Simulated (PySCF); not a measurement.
# NMR shielding calculation of C₃H₈FNSi

C₃H₈FNSi, computed with GIAO PBE0/IGLO-III NMR shielding, non-relativistic, gas phase (PySCF 2.14.0).

The geometry comes from this level: PBE0-D3(BJ)/def2-SVP. Figures and captions count atoms from 1; the log counts them from 0 in places.

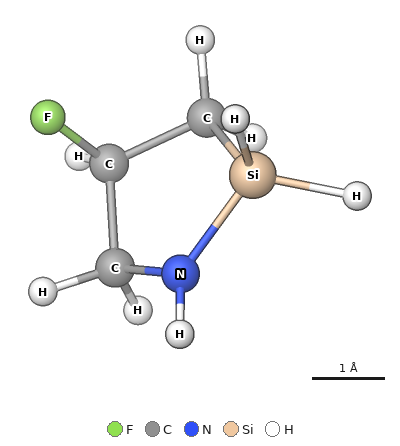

**Figure 1.** The structure (ball-and-stick view, seen at a tilt).

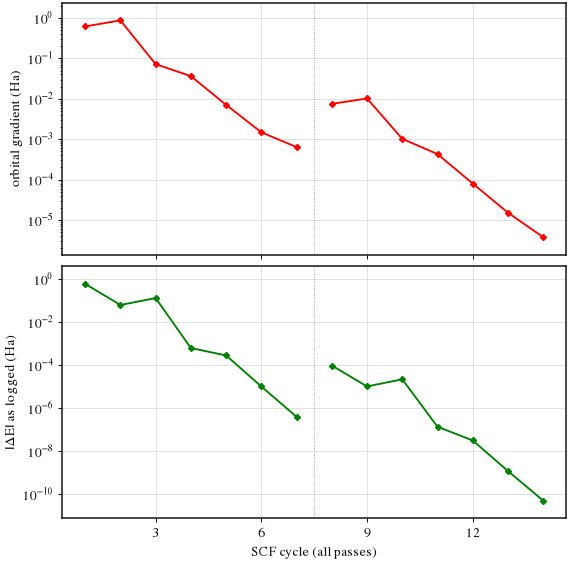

**Figure 2.** Convergence of the self-consistent field: orbital gradient and size of the energy change against the SCF cycle. The dotted line marks the change from a coarse to the final integration grid. The first 7 cycles use a coarse grid, the final grid takes over at cycle 8, and the field converges after 14 cycles in all.

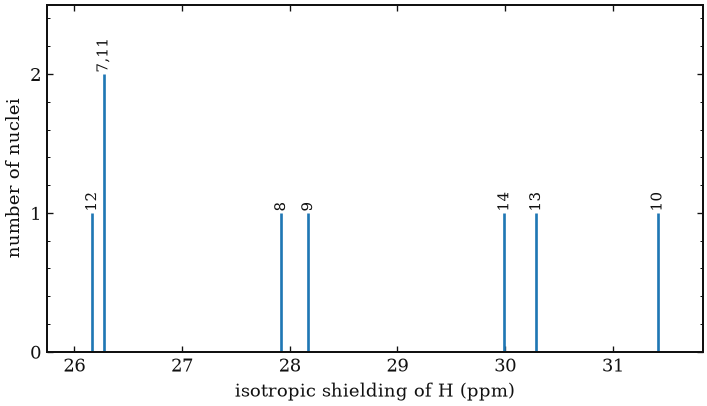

**Figure 3.** Isotropic shieldings of the hydrogen nuclei in this fixed geometry, labelled by atom number; shielding grows to the right, so chemical shift grows to the left. The least shielded is H12 (26.2 ppm), the most shielded H10 (31.4 ppm).

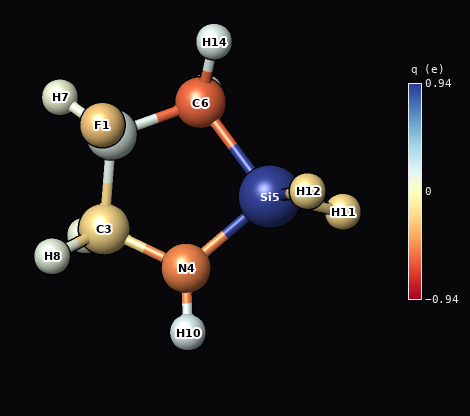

**Figure 4.** Mulliken charges, as the colour of each atom (ball-and-stick view, seen on its broad side; atoms are numbered from 1 in the order of the input). By element: F −0.25, C −0.56 to +0.15, N −0.47, Si +0.89 and H −0.19 to +0.18 e.

The input that produced these results follows, with the program's output.

Input:
```
{"job": {"kind": "nmr", "xc": "PBE0", "basis": "IGLO-III", "pop": true}, "charge": 0, "multiplicity": 1}
F     -1.438529     0.396017     1.349850
C     -1.241354     0.259529    -0.014472
C     -0.650766    -1.120891    -0.282573
N      0.766570    -1.047667     0.001306
Si     1.404489     0.561711     0.082808
C     -0.243790     1.327235    -0.447026
H     -2.227146     0.369367    -0.498334
H     -1.173978    -1.844308     0.366681
H     -0.868739    -1.407488    -1.332126
H      1.262349    -1.920938     0.108548
H      2.525346     0.834437    -0.873216
H      1.884030     0.987312     1.436085
H     -0.259727     1.442432    -1.542993
H     -0.501631     2.296003     0.003436
```

The first line tells a small driver script what to run in PySCF; the rest is the geometry in Å.

Command:
```bash
OMP_NUM_THREADS=1 python <driver script> task.json out
```

Output:
```
coarse grid: 11992 points
cycle   1  E = -562.8658304334  dE =  6.072e-01  |g| = 6.178e-01  |ddm| = 2.531e+00
cycle   2  E = -562.8029152076  dE =  6.292e-02  |g| = 8.728e-01  |ddm| = 1.034e+00
cycle   3  E = -562.9348672870  dE = -1.320e-01  |g| = 7.219e-02  |ddm| = 6.660e-01
cycle   4  E = -562.9354959056  dE = -6.286e-04  |g| = 3.639e-02  |ddm| = 5.694e-02
cycle   5  E = -562.9357815372  dE = -2.856e-04  |g| = 7.104e-03  |ddm| = 2.630e-02
cycle   6  E = -562.9357918245  dE = -1.029e-05  |g| = 1.482e-03  |ddm| = 5.312e-03
cycle   7  E = -562.9357922263  dE = -4.017e-07  |g| = 6.378e-04  |ddm| = 1.302e-03
final grid: 111128 points
cycle   8  E = -562.9419050639  dE = -9.652e-05  |g| = 7.499e-03  |ddm| = 6.425e-02
cycle   9  E = -562.9418947167  dE =  1.035e-05  |g| = 1.019e-02  |ddm| = 1.122e-02
cycle  10  E = -562.9419169510  dE = -2.223e-05  |g| = 1.021e-03  |ddm| = 6.349e-03
cycle  11  E = -562.9419170895  dE = -1.385e-07  |g| = 4.291e-04  |ddm| = 8.514e-04
cycle  12  E = -562.9419171214  dE = -3.191e-08  |g| = 8.002e-05  |ddm| = 3.251e-04
cycle  13  E = -562.9419171226  dE = -1.209e-09  |g| = 1.519e-05  |ddm| = 6.714e-05
cycle  14  E = -562.9419171227  dE = -5.105e-11  |g| = 3.756e-06  |ddm| = 1.349e-05
converged SCF energy = -562.9419171227

GIAO shielding tensors (ppm)
atom      isotropic    diamagn.    paramagn.     s11        s22        s33       span
  0 F      366.448     464.786     -98.338    306.691    369.613    423.042    116.351
  1 C       87.876     240.715    -152.839     57.549     74.131    131.950     74.401
  2 C      128.230     246.511    -118.281    112.293    125.724    146.673     34.380
  3 N      245.966     312.650     -66.684    197.475    238.148    302.276    104.801
  4 Si     370.473     892.580    -522.107    333.076    350.161    428.182     95.106
  5 C      165.631     253.571     -87.940    149.303    158.919    188.670     39.367
  6 H       26.263      27.919      -1.656     23.096     25.631     30.061      6.965
  7 H       27.921      28.400      -0.480     23.859     26.340     33.563      9.704
  8 H       28.172      29.429      -1.257     23.244     26.482     34.790     11.546
  9 H       31.416      30.783       0.632     22.208     28.735     43.304     21.096
 10 H       26.280      29.093      -2.813     23.097     24.008     31.734      8.637
 11 H       26.165      29.321      -3.156     23.108     23.568     31.820      8.713
 12 H       30.288      30.009       0.279     26.269     27.077     37.519     11.251
 13 H       29.993      28.619       1.373     26.176     27.545     36.257     10.080
```

Summary:

- outcome: converged
- total energy: −562.941917 hartree
- HOMO: −6.69 eV
- LUMO: 0.52 eV
- dipole moment: 1.92 D
- isotropic shielding, F: 366.4 ppm
- isotropic shielding, C: 87.9 to 165.6 ppm
- isotropic shielding, N: 246.0 ppm
- isotropic shielding, Si: 370.5 ppm
- isotropic shielding, H: 26.2 to 31.4 ppm
- hardware: 1 CPU thread, shared host
- wall time: 75 s
- peak memory: 1.1 GiB

Hardware used: one thread of Arm Neoverse V1. The machine was shared with other jobs.
